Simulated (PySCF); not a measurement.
## Electronic structure of C$_{4}$H$_{6}$OSi (SMILES O=C1CC=C[SiH2]1) in real space

Input

```
{"job": {"kind": "uv", "xc": "CAM-B3LYP", "basis": "def2-SVPD", "nstates": 8, "ntriplets": 3}, "charge": 0, "multiplicity": 1}
O     -0.986329    -1.957936     1.218109
C     -0.490719    -1.025950     0.633375
C     -1.302671     0.152730     0.119384
C     -0.396299     1.130065    -0.556492
C      0.907858     0.874212    -0.620916
Si     1.369546    -0.752805     0.193344
H     -2.073819    -0.212026    -0.566437
H     -1.831957     0.618104     0.956863
H     -0.850346     2.021179    -0.971878
H      1.585804     1.561339    -1.101934
H      1.870168    -1.778840    -0.719680
H      2.199962    -0.630757     1.390235
```

Command:

```sh
OMP_NUM_THREADS=1 python probes_run.py task.json out
```

Geometry: GFN2-xTB.

Theory: PySCF 2.14.0, CAM-B3LYP/def2-SVPD, SCF density, gas phase.

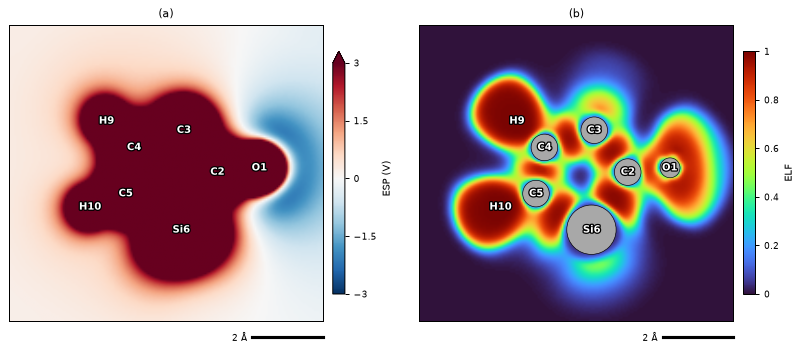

Figure 1. (a) molecular electrostatic potential; (b) electron localisation function on the plane of atoms O1, C2 and C3. Grey discs cover the atomic cores in the ELF map.

### Interpret the plot.

The plane passes through O, C, Si and H nuclei. C–O (1.21 Å): the ELF peaks at about 0.85 between the atoms (a multiple bond). C–C (1.33 Å): the ELF peaks at about 0.95 between the atoms (a multiple bond). C–Si (1.88 Å): the ELF peaks at about 0.95 between the atoms (a shared electron pair). C–H (1.08 Å): the ELF climbs to about 1 towards the hydrogen, as it does in any bond to H: an ordinary covalent bond to hydrogen. C–C (1.49 Å): the ELF peaks at about 0.95 between the atoms: a shared electron pair. The ELF also peaks beside O1, away from the bonds: lone-pair regions. In this plane, outside the dense part of the molecule, the potential is most negative (−2.1 V) near O1.

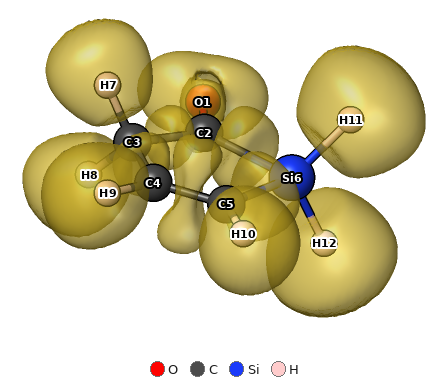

Figure 2. Isosurface of the electron localisation function at 0.75 (yellow), seen at an oblique angle. Only the valence region is drawn (cores and ρ < 0.01 e/Å³ removed).

### Where are the electrons localised?

The ELF exceeds this value in three regions between bonded C–C atoms (shared pairs), two regions between bonded C–Si atoms (shared pairs), six regions around hydrogen nuclei and one region on O in which the atom's valence shell and bonds are merged.

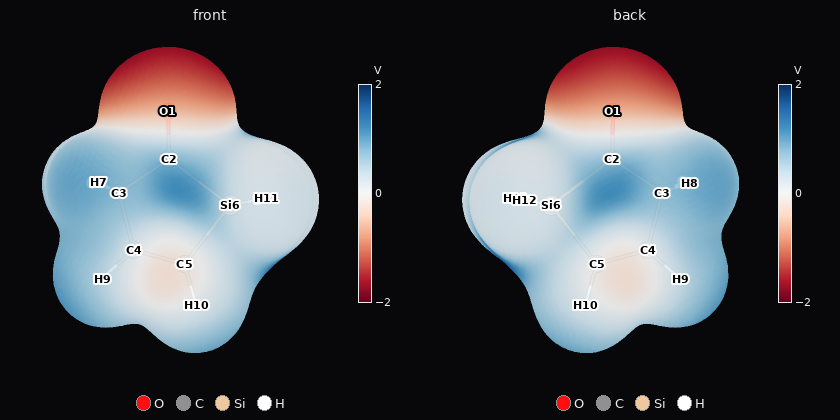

Figure 3. The electrostatic potential painted on the density surface at 0.002 e/bohr³, seen from the front and from behind; red is negative and blue positive.

### Which sites attract a positive test charge, and which a negative one?

A positive charge is drawn to the negative regions and a negative charge to the positive ones. The most negative region (about −1.7 V) lies over O1, the most positive (about +1.5 V) over Si6. O1 is a likely acceptor of a hydrogen bond.

### How polar is the molecule by this calculation?

Its dipole moment is 3.04 D.

The TDDFT CAM-B3LYP/def2-SVPD run behind this (12 atoms in its input) took 49 s on one thread of Arm Neoverse N1, with a peak memory of 0.75 GiB. The host was shared with other jobs, which can slow a run.
